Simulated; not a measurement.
# Minibands of ZrS2/MgBr2 superlattices, part 3 of 5

Wanted: band edges and complex bands along the stacking of ZrS2/MgBr2. The crystals are ZrS2 1T layers and MgBr2 1T layers, on a common net of side 3.83 Å (+4.4 % and +0.0 % against typed lattice constants near PBE's). Layer spacings come from each crystal relaxed along the normal on that net, and the joins take the mean spacing. The stacks are then relaxed. The first steps treat the bulk crystals alone. r2SCAN has lattice constants of its own, so the true strain differs.

r2SCAN+D3(BJ) DFT, plane waves, PAW files (the session's first sound run).

So far, gap on path (eV): step 3 (band edges, strain 0.0436, crystal ZrS2 1T layers) 1.35; step 5 (the bulk crystal and its band edges, strain 0, crystal MgBr2 1T layers) 5.20.

## 6. Relaxing the interfaces, stack ZrS2 3 / MgBr2 12, atomic layers of each crystal 3×12

This step: r2SCAN+D3(BJ) DFT, plane waves, PAW files.

System of this step: ZrS2 (3) / MgBr2 (12). The cell holds 15 atoms: 2 S, 1 Zr, 8 Br and 4 Mg. Cell: a = 3.830 Å, b = 3.830 Å, c = 30.781 Å, α = 90.0°, β = 90.0°, γ = 120.0°. Regions: 0: ZrS2, 3 atoms (2 S and 1 Zr); 1: MgBr2, 12 atoms (8 Br and 4 Mg). The structure's axis is c.

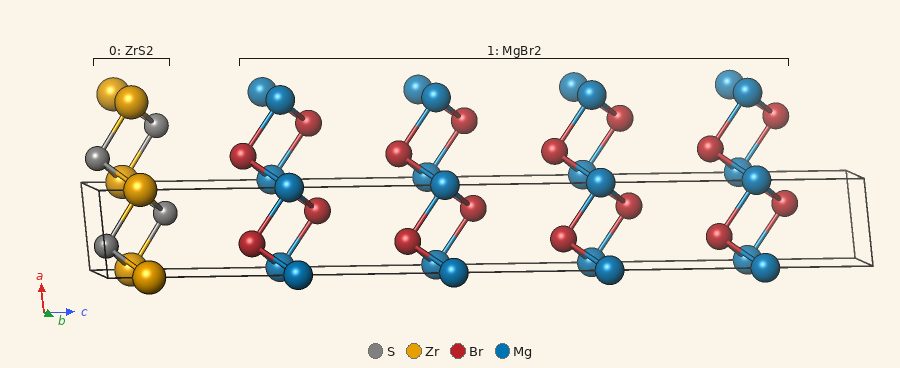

The cell of this step (sulfur grey, zirconium orange, bromine red, magnesium blue). 2×1×1 cells are drawn. Some periodic images of atoms are drawn too.

The stack is relaxed at a fixed cell, since the spacings at the joins were only estimated. The total length stays as laid.

Contents of input.yaml:

```yaml
crystal:
  lattice:
    - [3.83, 0.0, 0.0]
    - [-1.915, 3.3168772965, 0.0]
    - [0.0, 0.0, 30.7814203572]
  atoms:
    - { symbol: S, position: [0.3333333333, 0.6666666667, 0.0] }
    - { symbol: Zr, position: [0.0, 0.0, 0.0443322279] }
    - { symbol: S, position: [0.6666666667, 0.3333333333, 0.0886644558] }
    - { symbol: Br, position: [0.3333333333, 0.6666666667, 0.190385057] }
    - { symbol: Mg, position: [0.0, 0.0, 0.2389972985] }
    - { symbol: Br, position: [0.6666666667, 0.3333333333, 0.28760954] }
    - { symbol: Br, position: [0.3333333333, 0.6666666667, 0.3939416766] }
    - { symbol: Mg, position: [0.0, 0.0, 0.4425539181] }
    - { symbol: Br, position: [0.6666666667, 0.3333333333, 0.4911661596] }
    - { symbol: Br, position: [0.3333333333, 0.6666666667, 0.5974982962] }
    - { symbol: Mg, position: [0.0, 0.0, 0.6461105377] }
    - { symbol: Br, position: [0.6666666667, 0.3333333333, 0.6947227792] }
    - { symbol: Br, position: [0.3333333333, 0.6666666667, 0.8010549158] }
    - { symbol: Mg, position: [0.0, 0.0, 0.8496671573] }
    - { symbol: Br, position: [0.6666666667, 0.3333333333, 0.8982793988] }
kpoints:
  mp_grid: { grid: [8, 8, 2] }
scf:
  occupations: { method: fixed }
  max_iter: 120
hamiltonian:
  xc: r2scan
  dispersion: d3bj
output:
  eigenvalues: false
  forces: true
relax:
  f_tol: 0.02
  max_steps: 40
```

On the command line:

```bash
$ dft run input.yaml --threads 4 --pin off --max-ram 10240MiB --backend cpu --events-out ev --progress --plain --runs-dir out
```

Numbers of over 12 decimals in the logs are rounded to 6 here.

Output:

```text
[...]
settings of this run that can trade accuracy for cost: output.eigenvalues: false. Do not mix this run's numbers with those of runs without the same settings; the input reference describes each key
[...]
Crystal: 15 atoms, lattice volume = 391.036 Å³
Basis set: ecut = 500 eV, 9791 PW (Γ), exchange–correlation on 120×120×900 points (64 copies of the dense FFT grid, shifted against one another)
Bands: 75, of which v1, the nominal top of the filled ones, is band 60 counted from 1 (59 counted from 0)
Symmetry: 12 space group operations
[...]
k-points: 20 of 128
[...]
SCF iter   1: F=—  HF=-36082.763055 eV  |F-HF|=—  |Δ(HF+E_count)|=         —  Δρ=5.30e-3  dr2=2.16e-1  dr2_τ=6.22e-2  ethr=1.77e-3  ⟨swp⟩=5.0  Hψ=4734  notcnv=0  defer=254
[...]
SCF iter   6: F=-36082.910691 eV  HF=-36082.910690 eV  |F-HF|=7.24e-7  |Δ(HF+E_count)|=   9.69e-6  Δρ=1.89e-5  dr2=1.69e-6  dr2_τ=1.19e-7  ethr=8.33e-9  ⟨swp⟩=5.0  Hψ=5387  notcnv=0
SCF 1 converged in 6 iterations: F = -36082.910691 eV  dr2 = 1.69e-6
[...]
relax step   1: F+E_penalty+E_count = -36082.91069083 eV  Δ(F+E_penalty+E_count) = +0.000e0 eV  max|allowed force component| = 9.422e-3 eV/Å  Δτ_max = 0.0000 Å  (6 SCF iters, dr2 threshold 1.00e-5 eV, accepted)
[...]
SCF iter   3: F=-36082.910691 eV  HF=-36082.910691 eV  |F-HF|=1.43e-8  |Δ(HF+E_count)|=   4.92e-7  Δρ=2.90e-6  dr2=7.33e-8  dr2_τ=8.29e-9  ethr=8.33e-11  ⟨swp⟩=3.0  Hψ=5840  notcnv=0
SCF 2 converged in 3 iterations: F = -36082.910691 eV  dr2 = 7.33e-8
relax step   2: F+E_penalty+E_count = -36082.91069119 eV  Δ(F+E_penalty+E_count) = -3.533e-7 eV  max|allowed force component| = 9.679e-3 eV/Å  Δτ_max = 0.0000 Å  (3 SCF iters, accepted)
[...]
SCF iter   2: F=-36082.910691 eV  HF=-36082.910691 eV  |F-HF|=1.03e-8  |Δ(HF+E_count)|=   5.85e-9  Δρ=1.57e-6  dr2=1.50e-8  dr2_τ=1.25e-9  ethr=6.07e-11  ⟨swp⟩=4.0  Hψ=4747  notcnv=0
SCF 3 converged in 2 iterations: F = -36082.910691 eV  dr2 = 1.50e-8
SCF converged after 2 iterations
Free energy (F): -36082.910691 eV
[...]
Internal energy: -36082.910691 eV  (E = F + TS)
E sigma→0 (E₀):  -36082.910691 eV
Fermi energy:    3.608648 eV
[...]
--- Forces (eV/Å), atoms counted from 1 ---
  atom   1  S     -0.00000000     0.00000000    -0.00153355
  atom   2  Zr     0.00000000     0.00000000     0.00000000
  atom   3  S      0.00000000    -0.00000000     0.00153355
  atom   4  Br     0.00000000    -0.00000000     0.00970258
  atom   5  Mg    -0.00000000     0.00000000    -0.00470845
  atom   6  Br    -0.00000000     0.00000000    -0.00151940
  atom   7  Br     0.00000000    -0.00000000    -0.00046946
  atom   8  Mg    -0.00000000    -0.00000000    -0.00012794
  atom   9  Br    -0.00000000     0.00000000     0.00013062
  atom  10  Br     0.00000000    -0.00000000    -0.00013062
  atom  11  Mg    -0.00000000     0.00000000     0.00012794
  atom  12  Br    -0.00000000     0.00000000     0.00046946
  atom  13  Br     0.00000000    -0.00000000     0.00151940
  atom  14  Mg     0.00000000    -0.00000000     0.00470845
  atom  15  Br     0.00000000     0.00000000    -0.00970258
  max |Σ_I F_I| component: 2.78e-17 eV/Å
--- Relaxed structure (2 steps of the walk, 2 accepted, 0 SCFs on fresh bases) ---
  F+E_penalty+E_count = -36082.91069119 eV   max|allowed force component| = 9.679e-3 eV/Å
  atoms:
    - { symbol: S, position: [0.333333, 0.666667, 0.0] }
    - { symbol: Zr, position: [0.0, 0.0, 0.044332] }
    - { symbol: S, position: [0.666667, 0.333333, 0.088664] }
    - { symbol: Br, position: [0.333333, 0.666667, 0.190385] }
    - { symbol: Mg, position: [0.0, 0.0, 0.238997] }
    - { symbol: Br, position: [0.666667, 0.333333, 0.287610] }
    - { symbol: Br, position: [0.333333, 0.666667, 0.393942] }
    - { symbol: Mg, position: [0.0, 0.0, 0.442554] }
    - { symbol: Br, position: [0.666667, 0.333333, 0.491166] }
    - { symbol: Br, position: [0.333333, 0.666667, 0.597498] }
    - { symbol: Mg, position: [0.0, 0.0, 0.646111] }
    - { symbol: Br, position: [0.666667, 0.333333, 0.694723] }
    - { symbol: Br, position: [0.333333, 0.666667, 0.801055] }
    - { symbol: Mg, position: [0.0, 0.0, 0.849667] }
    - { symbol: Br, position: [0.666667, 0.333333, 0.898279] }
[...]
```

Wall time 40 s (4 threads of AMD EPYC 7R43, shared host); peak memory 2.1 GiB.

Hardly anything moved in the relaxation; the energy changed by under 0.2 meV an atom.

Numbers from this step:

| Quantity | Value |
| --- | --- |
| free energy | -36082.9107 eV |
| Fermi energy | 3.609 eV |

The largest force component on a free atom ends at 0.0097 eV/Å.

## 7. Band edges of the superlattice, atomic layers of each crystal 3×12

This step: r2SCAN DFT, plane waves, PAW files.

The band edges of this cell are searched, off the mesh as well. The next step's energy window follows from its gap.

input.yaml, as its differences from that of step 6:

```diff
@@ -23,2 +23,3 @@
   mp_grid: { grid: [8, 8, 2] }
+  band_path: { path: [VBM, CBM], npoints: 24 }
 scf:
@@ -28,8 +29,7 @@
   xc: r2scan
-  dispersion: d3bj
 output:
-  eigenvalues: false
-  forces: true
-relax:
-  f_tol: 0.02
-  max_steps: 40
+  eigenvalues: true
+  write_potential: true
+  write_density: true
+  volumetric_format: npy
+  elf: true
```

Output:

```text
[...]
Crystal: 15 atoms, lattice volume = 391.036 Å³
Basis set: ecut = 500 eV, 9791 PW (Γ), exchange–correlation on 120×120×900 points (64 copies of the dense FFT grid, shifted against one another)
Bands: 75, of which v1, the nominal top of the filled ones, is band 60 counted from 1 (59 counted from 0)
Symmetry: 12 space group operations
[...]
k-points: 20 of 128
[...]
SCF iter   1: F=—  HF=-36080.840472 eV  |F-HF|=—  |Δ(HF+E_count)|=         —  Δρ=5.30e-3  dr2=2.15e-1  dr2_τ=6.20e-2  ethr=1.77e-3  ⟨swp⟩=5.0  Hψ=4960  notcnv=0  defer=256
[...]
SCF iter   8: F=-36080.987334 eV  HF=-36080.987334 eV  |F-HF|=1.06e-9  |Δ(HF+E_count)|=   4.43e-8  Δρ=9.16e-7  dr2=5.44e-9  dr2_τ=1.79e-10  ethr=8.33e-11  ⟨swp⟩=15.5  Hψ=7690  notcnv=0
SCF 1 converged in 8 iterations: F = -36080.987334 eV  dr2 = 5.44e-9
[...]
SCF converged after 8 iterations
Free energy (F): -36080.987334 eV
[...]
Internal energy: -36080.987334 eV  (E = F + TS)
E sigma→0 (E₀):  -36080.987334 eV
Fermi energy:    3.608736 eV
[...]
--- Band table (eV; the first three rows and the last of 20) ---
  k-point 0: bands = [... 56 lower, 2.7076, 3.4491, 3.4838, 3.4838, 5.5683, 5.5683, 6.8508, 8.1991, ... 11 higher]
  k-point 1: bands = [... 56 lower, 2.8002, 3.4412, 3.4838, 3.4838, 5.5683, 5.5683, 6.8509, 8.2186, ... 11 higher]
  k-point 2: bands = [... 56 lower, 2.7588, 2.8083, 3.1605, 3.5761, 5.7027, 5.9945, 7.0090, 8.6066, ... 11 higher]
  k-point 19: bands = [... 56 lower, 2.2411, 2.2616, 2.3337, 2.5219, 6.0269, 7.0055, 7.0615, 8.8569, ... 11 higher]
```

Elapsed: 2.5 min, on 4 threads; peak memory 2.1 GiB.

Numbers from this step:

| Property | Result |
| --- | --- |
| free energy | -36080.9873 eV |
| gap on the k-mesh | 1.845 eV |
| gap on path | 1.826 eV, by band count; negative where bands overlap |
| edge places on path | 0, 0.6809 1/A along the path |

The electronic bands at the labelled points (eV, zero at the Fermi level (highest filled level under fixed occupations); v1 is the highest filled band, c1 the lowest empty one):

```
point     v4     v3     v2     v1    c1    c2    c3    c4
  VBM  -0.94  -0.88  -0.80   0.02  2.40  2.42  3.53  4.91
  CBM  -1.33  -1.29  -1.12  -0.78  1.84  3.39  3.47  5.29
```

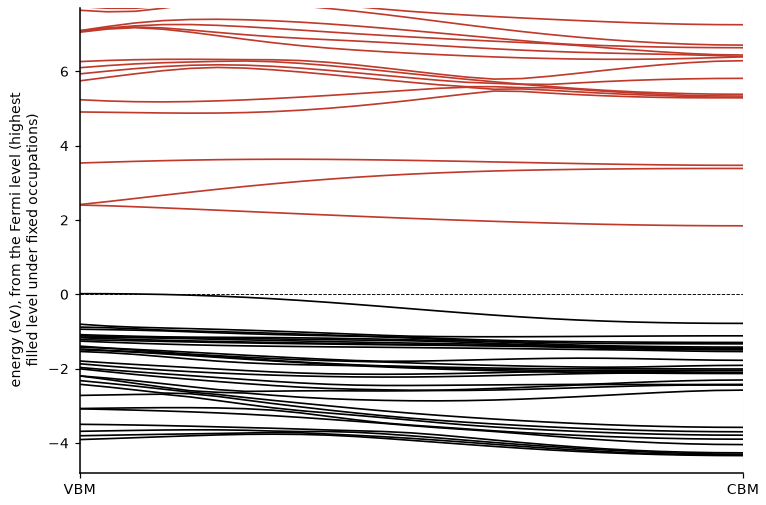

Electronic bands along the path; lines of filled and empty bands in two colours.

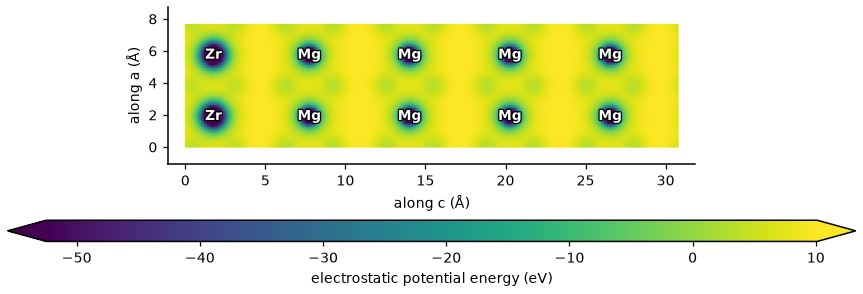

Electrostatic potential energy in the ca plane at fractional y = 0.000, with atoms of Zr and Mg within 0.2 Å of it. With pseudopotentials it is smooth inside the atoms' cores, unlike the true potential. The map starts off the cell's origin, so that atoms lie inside it.

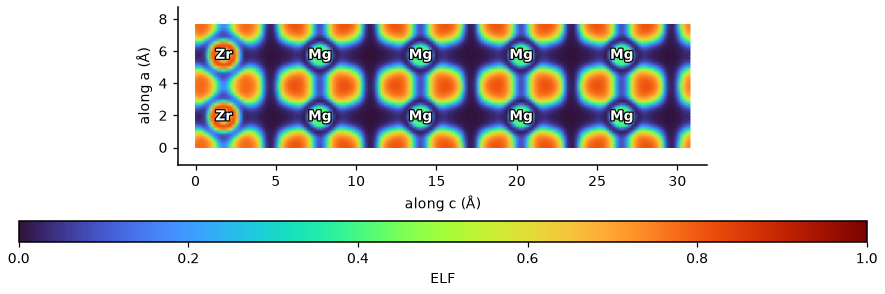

ELF in the ca plane at fractional y = 0.000, with atoms of Zr and Mg within 0.2 Å of it. It is the smooth field of the valence electrons, not physical close to the nuclei. The map starts off the cell's origin, so that atoms lie inside it.

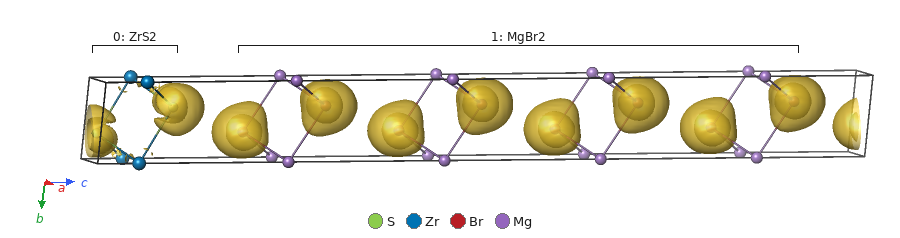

Surface of ELF = 0.83.

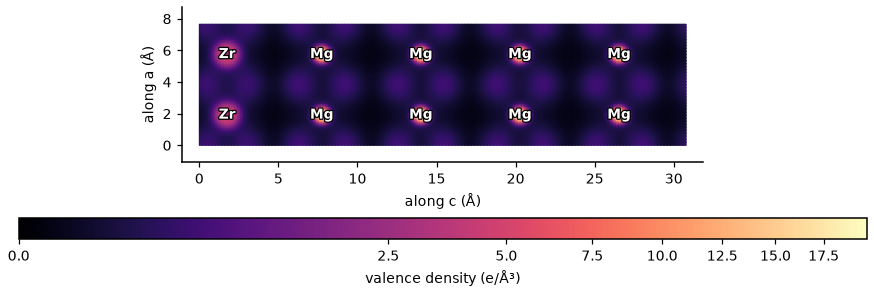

Valence density in the ca plane at fractional y = 0.000, with atoms of Zr and Mg within 0.2 Å of it. It is the smooth field of the valence electrons, not physical close to the nuclei. The map starts off the cell's origin, so that atoms lie inside it. The colour scale is stretched toward low values.

The searched edges give 1.83 eV, against 1.84 eV on the mesh.

## 8. Minibands and complex bands along the stacking, atomic layers of each crystal 3×12, gap between the searched band edges 1.82605 eV

This step: r2SCAN DFT, plane waves, PAW files; complex bands by layer matching along the plane's normal.

The whole cell is now the period, so open channels are minibands and Im kz is the decay through the stack.

input.yaml, as its differences from that of step 7:

```diff
@@ -23,3 +23,2 @@
   mp_grid: { grid: [8, 8, 2] }
-  band_path: { path: [VBM, CBM], npoints: 24 }
 scf:
@@ -31,5 +30,6 @@
   eigenvalues: true
-  write_potential: true
-  write_density: true
-  volumetric_format: npy
-  elf: true
+  transmission:
+    leads: [[0, 0]]
+    kpoints: [[0.0, 0.0], [0.0, -0.5]]
+    e_range: [-1.5, 3.33]
+    de: 0.07
```

Output:

```text
[...]
Crystal: 15 atoms, lattice volume = 391.036 Å³
Basis set: ecut = 500 eV, 9791 PW (Γ), exchange–correlation on 120×120×900 points (64 copies of the dense FFT grid, shifted against one another)
Bands: 75, of which v1, the nominal top of the filled ones, is band 60 counted from 1 (59 counted from 0)
Symmetry: 12 space group operations
[...]
k-points: 20 of 128
[...]
SCF iter   1: F=—  HF=-36080.840472 eV  |F-HF|=—  |Δ(HF+E_count)|=         —  Δρ=5.30e-3  dr2=2.15e-1  dr2_τ=6.20e-2  ethr=1.77e-3  ⟨swp⟩=5.0  Hψ=4960  notcnv=0  defer=256
[...]
SCF iter   8: F=-36080.987334 eV  HF=-36080.987334 eV  |F-HF|=1.06e-9  |Δ(HF+E_count)|=   4.43e-8  Δρ=9.16e-7  dr2=5.44e-9  dr2_τ=1.79e-10  ethr=8.33e-11  ⟨swp⟩=15.5  Hψ=7690  notcnv=0
SCF 1 converged in 8 iterations: F = -36080.987334 eV  dr2 = 5.44e-9
[...]
transmission: 52 of 104 steps passed
transmission: 104 of 104 steps passed
SCF converged after 8 iterations
Free energy (F): -36080.987334 eV
[...]
Internal energy: -36080.987334 eV  (E = F + TS)
E sigma→0 (E₀):  -36080.987334 eV
Fermi energy:    3.608736 eV
[...]
--- Band table (eV; the first three rows and the last of 20) ---
  k-point 0: bands = [... 56 lower, 2.7076, 3.4491, 3.4838, 3.4838, 5.5683, 5.5683, 6.8508, 8.1991, ... 11 higher]
  k-point 1: bands = [... 56 lower, 2.8002, 3.4412, 3.4838, 3.4838, 5.5683, 5.5683, 6.8509, 8.2186, ... 11 higher]
  k-point 2: bands = [... 56 lower, 2.7588, 2.8083, 3.1605, 3.5761, 5.7027, 5.9945, 7.0090, 8.6066, ... 11 higher]
  k-point 19: bands = [... 56 lower, 2.2411, 2.2616, 2.3337, 2.5219, 6.0269, 7.0055, 7.0615, 8.8569, ... 11 higher]
--- Transmission ---
  basis      : 127 plane waves across, 52 finite elements along
  points     : 2, as listed
  energies   : 70 from -1.500000 to 3.330000 eV about the Fermi level, 0.070000 eV apart; the leads are filled to 0.922339 eV, and channels, transmission and decay are at 0.950000 eV
  crystal 0  : Br8Mg4S2Zr1, at the sites [0, 0], period 30.7814 Å: whole cells are its period
    offset         : up to 0.0000 Å between an atom of the period and one for which it stands
    channels       : 0.000000e0 a spin
    conductance    : none, the energies end too early or step too widely for 300 K: set another output.transmission.e_range or a lower de, or, where they end at an eighth of basis.ecutwfc, a higher one
    slowest decay  : 0.2795 /Å at (0.0000, 0.0000)
```

Run time: 80 s. Hardware: 4 threads; peak memory 2.1 GiB; 3.9 min of CPU time.

Numbers from this step:

| Item | Value |
| --- | --- |
| decay constant at the filling level, zone centre | 0.2795 Å⁻¹ |
| decay constant at the filling level, slowest listed point | 0.2795 Å⁻¹ |

Lower lead, k parallel (0, 0); values up to 0.5855 1/Å, a degenerate pair printed once or twice; energies at which all values exceed this have no row. Table of Im kz of the slowest decaying states by energy, zero at the highest filled level on the SCF mesh:

```
energy (eV)  decay 1 (Å⁻¹)  decay 2 (Å⁻¹)
     -1.500          0.479              -
     -1.010         0.0300          0.217
     -0.520          0.113          0.557
     -0.030          0.152              -
      0.530          0.247              -
      1.020          0.283              -
      1.510          0.303              -
      2.000          0.309              -
      2.490          0.302              -
      2.980          0.274              -
```

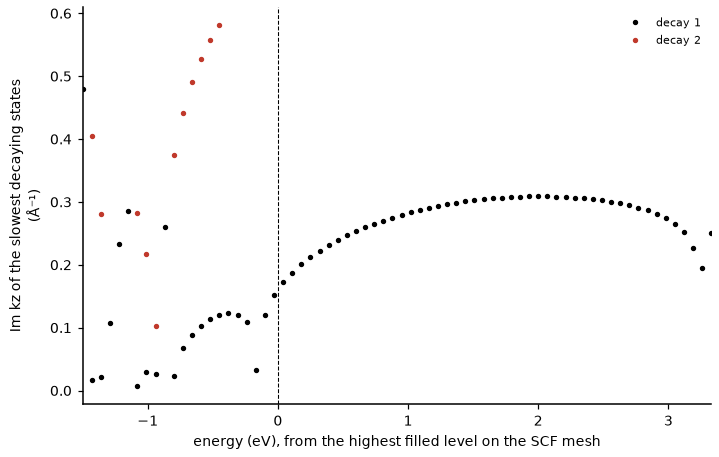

Im kz of the slowest decaying states, plotted against energy.

Lower lead, k parallel (0, -0.5); values up to 0.5855 1/Å, a degenerate pair printed once or twice; energies at which all values exceed this have no row. Im kz of the slowest decaying states against energy, zero at the highest filled level on the SCF mesh:

```
energy (eV)  decay 1 (Å⁻¹)  decay 2 (Å⁻¹)  decay 3 (Å⁻¹)
     -1.500         0.0853          0.125              -
     -1.010          0.268          0.277          0.304
     -0.520          0.350          0.500              -
     -0.030          0.408              -              -
      0.530          0.442              -              -
      1.020          0.457              -              -
      1.510          0.456              -              -
      2.000          0.436          0.473              -
      2.490          0.470          0.585              -
      2.980          0.471              -              -
```

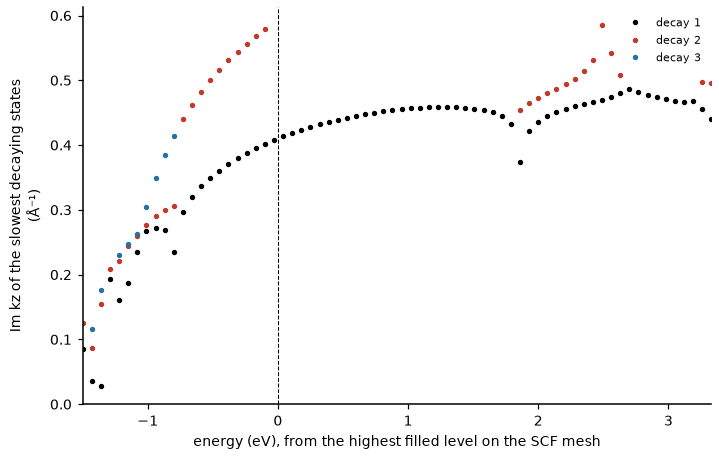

Im kz of the slowest decaying states against energy.

At +0.95 eV, the grid energy nearest the filling level (the middle of the gap on the SCF mesh), the slowest state at the listed wavevectors decays with κ = 0.280 Å⁻¹, its amplitude falling by e over 3.6 Å.

(Continued in part 4 of 5.)

[Logs are printed without paths, hosts, clocks, repeated set-up lines and the standing remarks that a program may print on its own settings, such as how far it seeks lower states.]

[Hosts, paths, dates, database ids (printed as entryN), source tags and the programs' standing remarks are cut or masked in the printed files.]
